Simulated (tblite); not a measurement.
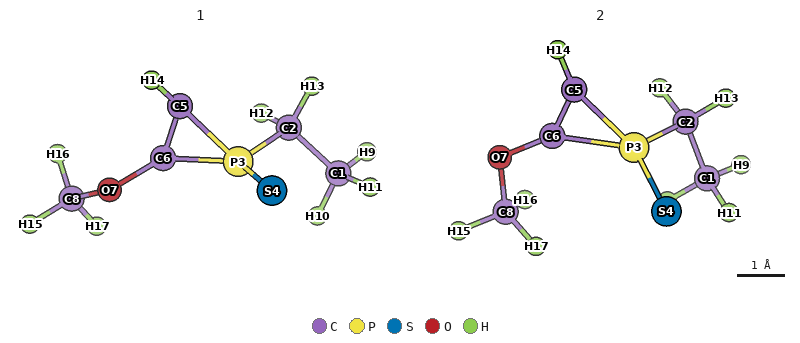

Two geometries of C₅H₉OPS, drawn at one scale. One is the start of a relaxation, the other its converged end. A ball-and-stick model, seen from a free direction.

Method: GFN2-xTB geometry optimisation, gas phase (tblite). 

Question: Which of the two is the end point?

Answer: Structure 2 is the relaxed one. The energy falls by 1.619 eV in 166 geometry steps. H16 moves most after the best rigid fit: 1.87 Å. Largest moves by element: H 1.87 Å, O 0.88 Å, C 0.79 Å, S 0.53 Å, P 0.39 Å. Some distances before and after: P3–C6 1.699 → 1.812 Å, P3–C5 1.715 → 1.810 Å, C6–O7 1.370 → 1.315 Å, C2–P3 1.801 → 1.854 Å. Among the angles between lasting bonds that change: C5–C6–O7 121.8° → 141.3°, P3–C6–O7 132.9° → 149.9°, C6–C5–H14 125.7° → 140.1°.

Run time: the GFN2-xTB geometry optimisation behind this (17 atoms in its input) took 1.4 s (wall time) on one thread of Arm Neoverse V1, with a peak memory of 0.18 GiB. The host was shared, so the time is rough.
